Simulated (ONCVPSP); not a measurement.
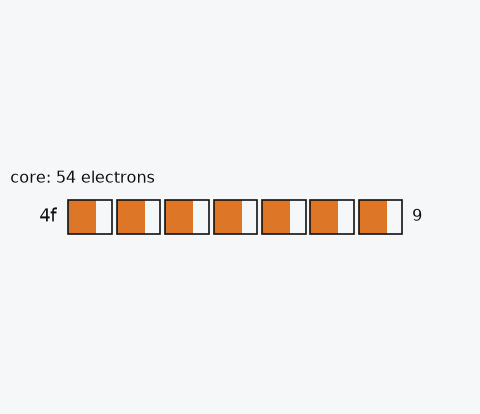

The valence shells of the reference configuration: a box for each of the 2l + 1 orbitals, shaded by the share of the shell that is filled, with the electron count at the right.

## Pseudopotential generation, with input and output: Tb

System: terbium (Tb, Z = 65), core [Xe], reference valence 4f9 (an ion of charge +2), valence charge 11.
Method: ONCV potential, PBE, scalar-relativistic, made with ONCVPSP 4.0.1.

**What the run reported**

| quantity | value |
| --- | --- |
| outcome | ended with an error |
| hardware | 1 CPU thread, shared host |

**Diagnosis**

The generator stopped with the message “ERROR pspot: first pseudo wave function has node, program will stop”. In words: the optimised pseudo-wave of the first projector has a node, so the radial equation cannot be inverted for a potential. It was at work on the s channel when it stopped.

**The input**
```
# ATOM AND REFERENCE CONFIGURATION
# atsym  z   nc   nv     iexc    psfile
  Tb 65.00   11    1        4      upf
#
#   n    l    f
    1    0    2.00
    2    0    2.00
    2    1    6.00
    3    0    2.00
    3    1    6.00
    3    2   10.00
    4    0    2.00
    4    1    6.00
    4    2   10.00
    5    0    2.00
    5    1    6.00
    4    3    9.00
#
# PSEUDOPOTENTIAL AND OPTIMIZATION
# lmax
    3
#
#   l,   rc,      ep,       ncon, nbas, qcut
    0    1.75    0.07    4    9    3.70
    1    2.05    0.37    4    8    3.50
    2    1.25    0.04    4    9    6.80
    3    1.40    0.00    3    8   11.10
#
# LOCAL POTENTIAL
# lloc, lpopt,  rc(5),   dvloc0
    2    5    1.25    0.00
#
# VANDERBILT-KLEINMAN-BYLANDER PROJECTORs
# l, nproj, debl
    0    2    2.50
    1    1    1.60
    2    0    3.40
    3    2    0.60
#
# MODEL CORE CHARGE
# icmod, fcfact, rcfact
    3    5.75    1.50
#
# LOG DERIVATIVE ANALYSIS
# epsh1, epsh2, depsh
   -2.00    5.00    0.02
#
# OUTPUT GRID
# rlmax, drl
    6.00    0.01
#
# TEST CONFIGURATIONS
# ncnf
    4
# nvcnf
#   n    l    f
    2
    4    3    9.00
    6    0    2.00
#
    2
    4    3    9.00
    6    0    1.00
#
    1
    4    3    8.00
#
    2
    4    3    9.00
    6    1    1.00
#
```

Run as:
```bash
oncvpsp.x < Tb.dat > Tb.out
```

**The program's output (extracts)**
```
ONCVPSP  (Optimized Norm-Conservinng Vanderbilt PSeudopotential)
scalar-relativistic version 4.0.1

#   n    l    f        energy (Ha)
    1    0    2.00    -1.9064133E+03
    2    0    2.00    -3.1644276E+02
    2    1    6.00    -2.8122189E+02
    3    0    2.00    -7.0576546E+01
    3    1    6.00    -5.9716649E+01
    3    2   10.00    -4.5576465E+01
    4    0    2.00    -1.4383050E+01
    4    1    6.00    -1.0808939E+01
    4    2   10.00    -5.9055078E+00
    5    0    2.00    -2.2572088E+00
    5    1    6.00    -1.4218932E+00
    4    3    9.00    -6.1825973E-01

Reference configufation results
  iterations    33
  all-electron total energy (Ha)   -1.17082909D+04

Begin loop to  construct optimized pseudo wave functions
and semi-local pseudopoentials for all angular momenta

   Wellstate for l =  0  n =  7
     eigenvalue =   0.0700
     asymptotic potential =   0.5700
     half-point radius =  5.6376

   Wellstate for l =  0  n =  8
     eigenvalue =   2.5700
     asymptotic potential =   3.0700
     half-point radius =  3.5226

Calculating optimized projector #   1

 for l=   0

    Fraction of norm inside rc  0.039827
    Optimizing pswf for qcut=   3.71 a_B^-1,  ecut=   6.88 Ha
    Residual kinetic energy error=  7.97D-02 Ha
 ERROR pspot:  first pseudo wave function has node,          program will stop
 ERROR pspot: try changing psp parameters for this l
```

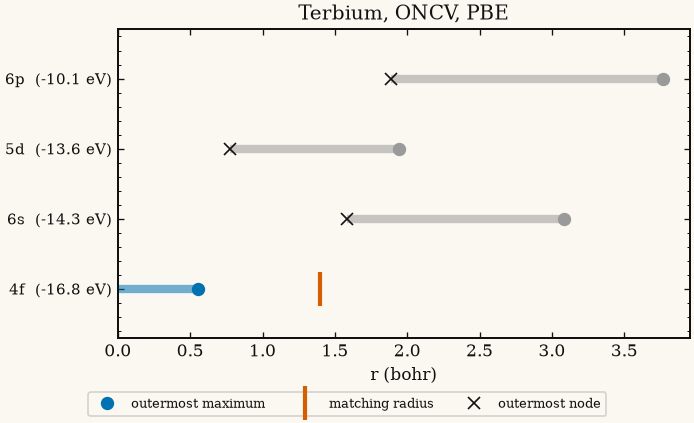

Outer shells of the all-electron reference atom: each bar runs from the outermost node (or the nucleus) to the outermost maximum of u(r); the tick is the radius chosen for the pseudo-wave. Shells without a tick have no pseudo-wave of their own. Levels, nodes and maxima are from ld1.x, scalar-relativistic.

- Radii against the shells: 4f: 1.40 bohr, outside the maximum.

Time and hardware: the ONCVPSP run behind this lasted 0.45 s of wall time on one thread (processor not recorded).
